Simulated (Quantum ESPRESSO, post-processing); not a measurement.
# Thickness dependence of 2H-WTe2, part 4 of 8

What does each added layer of 2H-WTe2 bring in screening, and what does it do to the gap?

Quantum ESPRESSO 7.5; plane-wave DFT, PBE, GBRV ultrasoft pseudopotentials.

So far. Step 3 (SCF with pw.x, 1 layer: no field): The run needed 13 iterations to bring the estimated error under 1e-09 Ry; the largest force on any atom, held or free, is 0.14 eV/Å. Step 7 (Potential by pp.x, 1 layer): The slope in the vacuum is 0.100 eV/Å for an applied 0.10 V/Å, as it should be.

## 8. Bands along a path, 1 layer: no field

The density is frozen and the levels are solved along a path.

The input, n1.f0.bands.in:

```
&control
  prefix = 'n1.f0.bands'
  outdir = './out'
  pseudo_dir = './pseudo'
  calculation = 'bands'
  tefield = .true.
  dipfield = .true.
/
&system
  ibrav = 0
  nat = 3
  ntyp = 2
  ecutwfc = 40
  ecutrho = 200
  occupations = 'smearing'
  smearing = 'fd'
  degauss = 0.004
  edir = 3
  emaxpos = 0.97
  eopreg = 0.04
  eamp = 0.0
  nbnd = 17
/
&electrons
  conv_thr = 1e-07
  mixing_beta = 0.4
  electron_maxstep = 120
  mixing_mode = 'local-TF'
/
ATOMIC_SPECIES
  Te  127.6000  te_pbe_v1.uspp.F.UPF
  W   183.8400  w_pbe_v1.2.uspp.F.UPF
CELL_PARAMETERS angstrom
  3.52284876700000 0.00000000000000 0.00000000000000
  -1.76142438400000 3.05087652600000 0.00000000000000
  0.00000000000000 0.00000000000000 20.98363184400000
ATOMIC_POSITIONS crystal
  Te  0.333333333300 0.666666666700 0.412890705700
  W   0.000000000000 0.000000000000 0.500000000000
  Te  0.333333333300 0.666666666700 0.587109294300
K_POINTS crystal_b
4
  0.0000000000 0.0000000000 0.0000000000 12
  0.5000000000 0.0000000000 0.0000000000 12
  0.3333333333 0.3333333333 0.0000000000 12
  0.0000000000 0.0000000000 0.0000000000 1
```

Command:

```bash
cp -r out/n1.f0.save out/n1.f0.bands.save
cp out/n1.f0.xml out/n1.f0.bands.xml
OMP_NUM_THREADS=1 mpirun -n 8 pw.x -nk 8 -in n1.f0.bands.in > n1.f0.bands.out
```

The log of the run:

```text
[banner, memory and clock lines left out]
Program PWSCF v.7.5 starts

          URL

     Presently no symmetry can be used with electric field

     Atomic positions and unit cell read from directory:
     ./out/n1.f0.bands.save/

     G-vector sticks info

     bravais-lattice index     =            0
     lattice parameter (alat)  =       6.6572  a.u.
     unit-cell volume          =    1521.9342 (a.u.)^3
     number of atoms/cell      =            3
     number of atomic types    =            2
     number of electrons       =        26.00
     number of Kohn-Sham states=           17
     kinetic-energy cutoff     =      40.0000  Ry
     charge density cutoff     =     200.0000  Ry
     Exchange-correlation= SLA  PW   PBE  PBE
                           (   1   4   3   4   0   0   0)

     celldm(1)=   6.657219  celldm(2)=   0.000000  celldm(3)=   0.000000
     celldm(4)=   0.000000  celldm(5)=   0.000000  celldm(6)=   0.000000

     crystal axes: (cart. coord. in units of alat)
               a(1) = (   1.000000   0.000000   0.000000 )
               a(2) = (  -0.500000   0.866025   0.000000 )
               a(3) = (   0.000000   0.000000   5.956438 )

     reciprocal axes: (cart. coord. in units 2 pi/alat)
               b(1) = (  1.000000  0.577350 -0.000000 )
               b(2) = (  0.000000  1.154701  0.000000 )
               b(3) = (  0.000000 -0.000000  0.167886 )

     PseudoPot. # 1 for Te read from file:
     ./pseudo/te_pbe_v1.uspp.F.UPF
     Pseudo is Ultrasoft + core correction, Zval =  6.0
     Generated by new atomic code, or converted to UPF format
     Using radial grid of  891 points,  5 beta functions with:
                l(1) =   0
                l(2) =   0
                l(3) =   1
                l(4) =   1
                l(5) =   2
     Q(r) pseudized with  6 coefficients,  rinner =    1.800   1.800   1.800
                                                       1.800   1.800

     PseudoPot. # 2 for W  read from file:
     ./pseudo/w_pbe_v1.2.uspp.F.UPF
     Pseudo is Ultrasoft + core correction, Zval = 14.0
     Generated by new atomic code, or converted to UPF format
     Using radial grid of  923 points,  8 beta functions with:
                l(1) =   0
                l(2) =   0
                l(3) =   0
                l(4) =   1
                l(5) =   1
                l(6) =   2
                l(7) =   2
                l(8) =   3
     Q(r) pseudized with  6 coefficients,  rinner =    1.350   1.350   1.350
                                                       1.350   1.350   1.350
                                                       1.350

     atomic species   valence    mass     pseudopotential
     Te                6.00   127.60000     Te( 1.00)
     W                14.00   183.84000     W ( 1.00)

     No symmetry found

   Cartesian axes

     site n.     atom                  positions (alat units)
         1        Te     tau(   1) = (  -0.0000000   0.5773503   2.4593581  )
         2        W      tau(   2) = (   0.0000000   0.0000000   2.9782192  )
         3        Te     tau(   3) = (  -0.0000000   0.5773503   3.4970804  )

     number of k points=    37  Fermi-Dirac smearing, width (Ry)=  0.0040
                       cart. coord. in units 2pi/alat
        k(    1) = (   0.0000000   0.0000000   0.0000000), wk =   0.0540541
        k(    2) = (   0.0416667   0.0240563   0.0000000), wk =   0.0540541
        k(    3) = (   0.0833333   0.0481125   0.0000000), wk =   0.0540541
        k(    4) = (   0.1250000   0.0721688   0.0000000), wk =   0.0540541
        k(    5) = (   0.1666667   0.0962250   0.0000000), wk =   0.0540541
        k(    6) = (   0.2083333   0.1202813   0.0000000), wk =   0.0540541
        k(    7) = (   0.2500000   0.1443376   0.0000000), wk =   0.0540541
        k(    8) = (   0.2916667   0.1683938   0.0000000), wk =   0.0540541
        k(    9) = (   0.3333333   0.1924501   0.0000000), wk =   0.0540541
        k(   10) = (   0.3750000   0.2165064   0.0000000), wk =   0.0540541
        k(   11) = (   0.4166667   0.2405626   0.0000000), wk =   0.0540541
        k(   12) = (   0.4583333   0.2646189   0.0000000), wk =   0.0540541
        k(   13) = (   0.5000000   0.2886751   0.0000000), wk =   0.0540541
        k(   14) = (   0.4861111   0.3127314   0.0000000), wk =   0.0540541
        k(   15) = (   0.4722222   0.3367877   0.0000000), wk =   0.0540541
        k(   16) = (   0.4583333   0.3608439   0.0000000), wk =   0.0540541
        k(   17) = (   0.4444444   0.3849002   0.0000000), wk =   0.0540541
        k(   18) = (   0.4305556   0.4089564   0.0000000), wk =   0.0540541
        k(   19) = (   0.4166667   0.4330127   0.0000000), wk =   0.0540541
        k(   20) = (   0.4027778   0.4570690   0.0000000), wk =   0.0540541
        k(   21) = (   0.3888889   0.4811252   0.0000000), wk =   0.0540541
        k(   22) = (   0.3750000   0.5051815   0.0000000), wk =   0.0540541
        k(   23) = (   0.3611111   0.5292377   0.0000000), wk =   0.0540541
        k(   24) = (   0.3472222   0.5532940   0.0000000), wk =   0.0540541
        k(   25) = (   0.3333333   0.5773503   0.0000000), wk =   0.0540541
        k(   26) = (   0.3055556   0.5292377   0.0000000), wk =   0.0540541
        k(   27) = (   0.2777778   0.4811252   0.0000000), wk =   0.0540541
        k(   28) = (   0.2500000   0.4330127   0.0000000), wk =   0.0540541
        k(   29) = (   0.2222222   0.3849002   0.0000000), wk =   0.0540541
        k(   30) = (   0.1944444   0.3367877   0.0000000), wk =   0.0540541
        k(   31) = (   0.1666667   0.2886751   0.0000000), wk =   0.0540541
        k(   32) = (   0.1388889   0.2405626   0.0000000), wk =   0.0540541
        k(   33) = (   0.1111111   0.1924501   0.0000000), wk =   0.0540541
        k(   34) = (   0.0833333   0.1443376   0.0000000), wk =   0.0540541
        k(   35) = (   0.0555556   0.0962250   0.0000000), wk =   0.0540541
        k(   36) = (   0.0277778   0.0481125   0.0000000), wk =   0.0540541
        k(   37) = (   0.0000000   0.0000000   0.0000000), wk =   0.0540541

     Dense  grid:    72509 G-vectors     FFT dimensions: (  30,  30, 180)

     Smooth grid:    52185 G-vectors     FFT dimensions: (  27,  27, 160)

     The potential is recalculated from file :
     ./out/n1.f0.bands.save/charge-density

     negative rho (up, down):  6.907E-02 0.000E+00

     Adding external electric field

     Computed dipole along edir(3) :
        Dipole                0.0001 Ry au,          0.0002 Debye
        Dipole field          0.0000 Ry au,

        Potential amp.       -0.0000 Ry
        Total length         38.0672 bohr

     Starting wfcs are   21 randomized atomic wfcs

[...]
-1.4527  -1.3593  -0.5071  -0.4713  -0.2194   3.3916   3.5330   3.5348
     3.6869

          k = 0.0833 0.0481 0.0000 (  6531 PWs)   bands (ev):

   -73.6207 -37.8383 -37.7782 -37.7728 -12.6399 -11.5387  -5.2034  -1.8704
    -1.6588  -1.2959  -0.6193  -0.4980  -0.2215   3.1318   3.1369   3.5368
     3.6216

          k = 0.1250 0.0722 0.0000 (  6537 PWs)   bands (ev):

   -73.6205 -37.8368 -37.7867 -37.7749 -12.5132 -11.4547  -5.0585  -2.0167
    -1.9760  -1.1939  -0.7853  -0.5782  -0.2403   2.6966   2.8755   3.3238
     3.7448

          k = 0.1667 0.0962 0.0000 (  6525 PWs)   bands (ev):

   -73.6201 -37.8346 -37.7976 -37.7775 -12.3400 -11.3402  -4.8646  -2.3764
    -2.2180  -1.0585  -0.9825  -0.7283  -0.2958   2.3155   2.7127   3.0835
     3.8784

          k = 0.2083 0.1203 0.0000 (  6512 PWs)   bands (ev):

   -73.6196 -37.8321 -37.8104 -37.7804 -12.1248 -11.1988  -4.6340  -2.8319
    -2.4833  -1.1909  -0.9255  -0.8979  -0.4028   2.0477   2.6860   2.8458
     4.0023

          k = 0.2500 0.1443 0.0000 (  6498 PWs)   bands (ev):

   -73.6192 -37.8294 -37.8238 -37.7838 -11.8742 -11.0357  -4.3944  -3.3060
    -2.8161  -1.3948  -1.1199  -0.7233  -0.5514   1.9150   2.6326   2.7781
     4.1046

          k = 0.2917 0.1684 0.0000 (  6494 PWs)   bands (ev):

   -73.6187 -37.8375 -37.8267 -37.7870 -11.5978 -10.8585  -4.2578  -3.6837
    -3.1989  -1.5824  -1.2758  -0.7004  -0.5482   1.8982   2.4596   2.9505
     4.1812

          k = 0.3333 0.1925 0.0000 (  6488 PWs)   bands (ev):

   -73.6183 -37.8504 -37.8241 -37.7900 -11.3096 -10.6776  -4.5208  -3.6689
    -3.5938  -1.7451  -1.3859  -0.7998  -0.3878   1.9608   2.3357   3.1640
     4.2336

          k = 0.3750 0.2165 0.0000 (  6494 PWs)   bands (ev):

   -73.6179 -37.8614 -37.8221 -37.7926 -11.0299 -10.5072  -4.9392  -3.9578
    -3.5031  -1.8770  -1.4575  -0.8165  -0.2558   2.0709   2.2618   3.3815
     4.2663

          k = 0.4167 0.2406 0.0000 (  6486 PWs)   bands (ev):

   -73.6176 -37.8698 -37.8202 -37.7947 -10.7874 -10.3647  -5.3072  -4.2519
    -3.3727  -1.9738  -1.5007  -0.7555  -0.1609   2.2095   2.2290   3.5675
     3.9324

          k = 0.4583 0.2646 0.0000 (  6490 PWs)   bands (ev):

   -73.6174 -37.8750 -37.8191 -37.7960 -10.6183 -10.2687  -5.5578  -4.4436
    -3.3001  -2.0329  -1.5233  -0.6682  -0.1053   2.2208   2.3600   3.4653
     3.6911

          k = 0.5000 0.2887 0.0000 (  6506 PWs)   bands (ev):

   -73.6174 -37.8771 -37.8188 -37.7965 -10.5570 -10.2348  -5.6471  -4.5103
    -3.2777  -2.0528  -1.5303  -0.6272  -0.0872   2.2204   2.4469   3.2620
     3.7339

          k = 0.4861 0.3127 0.0000 (  6502 PWs)   bands (ev):

   -73.6174 -37.8768 -37.8188 -37.7969 -10.5523 -10.2313  -5.6375  -4.5077
    -3.2739  -2.0733  -1.5266  -0.6974  -0.0723   2.2204   2.4556   3.2878
     3.7533

          k = 0.4722 0.3368 0.0000 (  6512 PWs)   bands (ev):

   -73.6173 -37.8761 -37.8188 -37.7984 -10.5383 -10.2212  -5.6088  -4.4999
    -3.2627  -2.1313  -1.5177  -0.8836  -0.0424   2.2174   2.4804   3.3604
     3.8093

          k = 0.4583 0.3608 0.0000 (  6502 PWs)   bands (ev):

   -73.6173 -37.8747 -37.8186 -37.8009 -10.5155 -10.2048  -5.5614  -4.4877
    -3.2454  -2.2182  -1.5084  -1.1467  -0.0120   2.2049   2.5204   3.4680
     3.6776

          k = 0.4444 0.3849 0.0000 (  6494 PWs)   bands (ev):

   -73.6173 -37.8730 -37.8183 -37.8041 -10.4848 -10.1828  -5.4958  -4.4725
    -3.2240  -2.3246  -1.5024  -1.4562   0.0176   2.1756   2.5763   3.3980
     3.5961

          k = 0.4306 0.4090 0.0000 (  6496 PWs)   bands (ev):

   -73.6172 -37.8708 -37.8181 -37.8082 -10.4475 -10.1562  -5.4130  -4.4560
    -3.2021  -2.4412  -1.7883  -1.5018   0.0504   2.1260   2.6485   3.1394
     3.7336

          k = 0.4167 0.4330 0.0000 (  6502 PWs)   bands (ev):

   -73.6172 -37.8683 -37.8178 -37.8128 -10.4053 -10.1264  -5.3145  -4.4406
    -3.1862  -2.5591  -2.1211  -1.5073   0.0901   2.0561   2.7352   2.9122
     3.8738

          k = 0.4028 0.4571 0.0000 (  6506 PWs)   bands (ev):

   -73.6171 -37.8654 -37.8179 -37.8175 -10.3602 -10.0949  -5.2024  -4.4287
    -3.1905  -2.6696  -2.4283  -1.5187   0.1393   1.9691   2.7213   2.8335
     4.0136

          k = 0.3889 0.4811 0.0000 (  6496 PWs)   bands (ev):

   -73.6170 -37.8621 -37.8231 -37.8171 -10.3151 -10.0637  -5.0803  -4.4225
    -3.2467  -2.7653  -2.6675  -1.5348   0.1987   1.8699   2.5688   2.9391
     4.1509

          k = 0.3750 0.5052 0.0000 (  6486 PWs)   bands (ev):

   -73.6170 -37.8586 -37.8284 -37.8168 -10.2730 -10.0350  -4.9541  -4.4232
    -3.3872  -2.8404  -2.7947  -1.5535   0.2653   1.7666   2.4548   3.0460
     4.2820

          k = 0.3611 0.5292 0.0000 (  6498 PWs)   bands (ev):

   -73.6169 -37.8552 -37.8334 -37.8167 -10.2377 -10.0114  -4.8353  -4.4295
    -3.5698  -2.8919  -2.8363  -1.5717   0.3316   1.6706   2.3777   3.1450
     4.3979

          k = 0.3472 0.5533 0.0000 (  6501 PWs)   bands (ev):

   -73.6169 -37.8522 -37.8375 -37.8165 -10.2133  -9.9954  -4.7452  -4.4378
    -3.7170  -2.9202  -2.8446  -1.5857   0.3841   1.5990   2.3344   3.2216
     4.4786

          k = 0.3333 0.5774 0.0000 (  6495 PWs)   bands (ev):

   -73.6169 -37.8507 -37.8393 -37.8163 -10.2043  -9.9896  -4.7115  -4.4421
    -3.7727  -2.9286  -2.8448  -1.5913   0.4051   1.5715   2.3211   3.2530
     4.5031

          k = 0.3056 0.5292 0.0000 (  6497 PWs)   bands (ev):

   -73.6170 -37.8543 -37.8340 -37.8167 -10.2479 -10.0168  -4.7912  -4.4110
    -3.5935  -2.9055  -2.8532  -1.5620   0.3208   1.6795   2.3639   3.0992
     4.5293

          k = 0.2778 0.4811 0.0000 (  6501 PWs)   bands (ev):

   -73.6171 -37.8578 -37.8252 -37.8176 -10.3900 -10.1036  -4.8437  -4.2889
    -3.2709  -2.8582  -2.8567  -1.4646   0.1483   1.8953   2.4605   2.7394
     4.6325

          k = 0.2500 0.4330 0.0000 (  6505 PWs)   bands (ev):

   -73.6174 -37.8574 -37.8190 -37.8163 -10.6273 -10.2480  -4.7473  -4.0532
    -3.2072  -2.7931  -2.6166  -1.3057   0.0051   1.9738   2.4512   2.5582
     4.3991

          k = 0.2222 0.3849 0.0000 (  6493 PWs)   bands (ev):

   -73.6177 -37.8527 -37.8210 -37.8074 -10.9332 -10.4361  -4.5028  -3.7090
    -3.4032  -2.7039  -2.1806  -1.1124  -0.0710   1.7795   2.4012   2.6059
     4.2210

          k = 0.1944 0.3368 0.0000 (  6493 PWs)   bands (ev):

   -73.6182 -37.8441 -37.8237 -37.7992 -11.2726 -10.6487  -4.1679  -3.6609
    -3.2873  -2.5653  -1.7382  -0.9179  -0.1249   1.6327   2.3760   2.5825
     4.1309

          k = 0.1667 0.2887 0.0000 (  6497 PWs)   bands (ev):

   -73.6187 -37.8322 -37.8268 -37.7919 -11.6137 -10.8662  -4.1255  -3.5808
    -2.8611  -2.3286  -1.3510  -0.7502  -0.2182   1.6856   2.3657   2.5247
     4.0924

          k = 0.1389 0.2406 0.0000 (  6503 PWs)   bands (ev):

   -73.6193 -37.8300 -37.8184 -37.7857 -11.9322 -11.0725  -4.4227  -3.1157
    -2.5347  -1.9311  -1.0952  -0.6254  -0.3128   1.8939   2.4724   2.4975
     4.0433

          k = 0.1111 0.1925 0.0000 (  6517 PWs)   bands (ev):

   -73.6198 -37.8330 -37.8043 -37.7805 -12.2111 -11.2552  -4.7202  -2.6137
    -2.2915  -1.4511  -1.0548  -0.5462  -0.3091   2.1745   2.5587   2.7539
     3.9471

          k = 0.0833 0.1443 0.0000 (  6531 PWs)   bands (ev):

   -73.6203 -37.8358 -37.7912 -37.7763 -12.4383 -11.4051  -4.9733  -2.1399
    -2.0822  -1.1552  -1.0167  -0.5031  -0.2538   2.5464   2.7445   3.1206
     3.8077

          k = 0.0556 0.0962 0.0000 (  6533 PWs)   bands (ev):

   -73.6207 -37.8379 -37.7805 -37.7734 -12.6059 -11.5161  -5.1642  -1.9076
    -1.7437  -1.2714  -0.7006  -0.4817  -0.2242   3.0102   3.0443   3.4500
     3.6583

          k = 0.0278 0.0481 0.0000 (  6557 PWs)   bands (ev):

   -73.6209 -37.8394 -37.7736 -37.7718 -12.7084 -11.5842  -5.2826  -1.7886
    -1.4761  -1.3524  -0.5226  -0.4708  -0.2192   3.3580   3.4808   3.5436
     3.6672

          k = 0.0000 0.0000 0.0000 (  6571 PWs)   bands (ev):

   -73.6210 -37.8400 -37.7713 -37.7713 -12.7429 -11.6072  -5.3226  -1.7461
    -1.3808  -1.3808  -0.4671  -0.4671  -0.2203   3.5006   3.5006   3.7415
     3.7415

     XML data file, pseudopotentials, collected wavefunctions

                                        0.00s GPU  (     169 calls)
```

Elapsed: 11 s, on 8 MPI ranks of Arm Neoverse V1, shared host; peak memory 0.64 GiB.

Read from the output:

- dipole along the normal: 4.16e-5 e·Å
- valence top, on the run's zero: 0.4051 eV
- conduction bottom, on the run's zero: 1.571 eV

Band numbers count within the set of bands kept for display. The electronic bands at the labelled points (eV, zero at the highest filled level of the SCF mesh; v1 is the highest filled band, c1 the lowest empty one):

| point | v4 | v3 | v2 | v1 | c1 | c2 | c3 | c4 |
| --- | --- | --- | --- | --- | --- | --- | --- | --- |
| Γ | -1.79 | -0.87 | -0.87 | -0.63 | 3.10 | 3.10 | 3.34 | 3.34 |
| M | -2.46 | -1.94 | -1.03 | -0.49 | 1.82 | 2.04 | 2.86 | 3.33 |
| K | -3.33 | -3.25 | -2.00 | 0.00 | 1.17 | 1.92 | 2.85 | 4.10 |
| Γ | -1.79 | -0.87 | -0.87 | -0.63 | 3.10 | 3.10 | 3.34 | 3.34 |

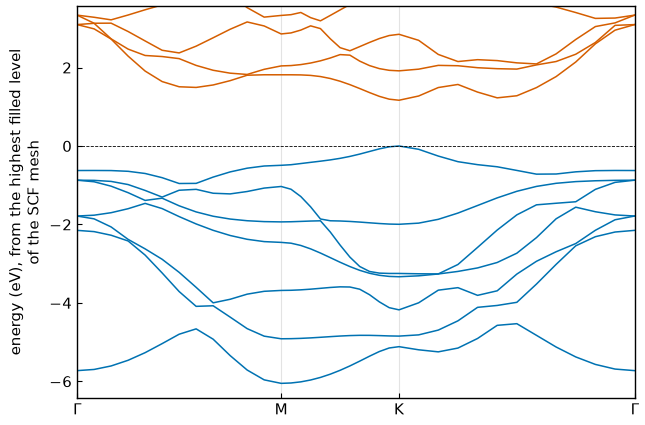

Electronic bands along the path; lines of filled and empty bands in two colours.

Along this path the valence top lies at K and the conduction bottom at K.

## 9. Polarisability from the dipole between 0 and 0.1 V/A, 1 layer

Read from the output:

```
change of slope in the vacuum : 0.09998 eV/Å
polarisability a cell         : 5.412 Å³
sheet polarisability 4πα/A    : 6.328 Å
```

Table of change of the potential energy, second field less first by z:

| z (Å) | change of the potential energy, second field less first (eV) |
| --- | --- |
| 0 | -0.365 |
| 2 | -0.532 |
| 4 | -0.332 |
| 6 | -0.135 |
| 8 | -0.0132 |
| 10 | -0.00316 |
| 12 | 0.00482 |
| 14 | 0.0537 |
| 16 | 0.236 |
| 18 | 0.436 |
| 20 | 0.635 |

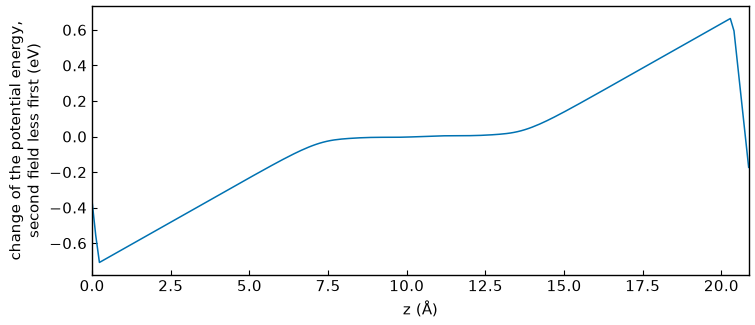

Change of the potential energy, second field less first against z.

(Part 4 of 8 ends here.)

[Logs are printed without paths, hosts, clocks, repeated set-up lines and the standing remarks that a program may print on its own settings, such as how far it seeks lower states.]

[Hosts, paths, dates, database ids (printed as entryN), source tags and the programs' standing remarks are cut or masked in the printed files.]

[Maps of the electrostatic potential energy from the unnamed code leave out the sawtooth potential of an applied field or a dipole correction, so their vacuum need not be flat; planar profiles and work functions include it.]
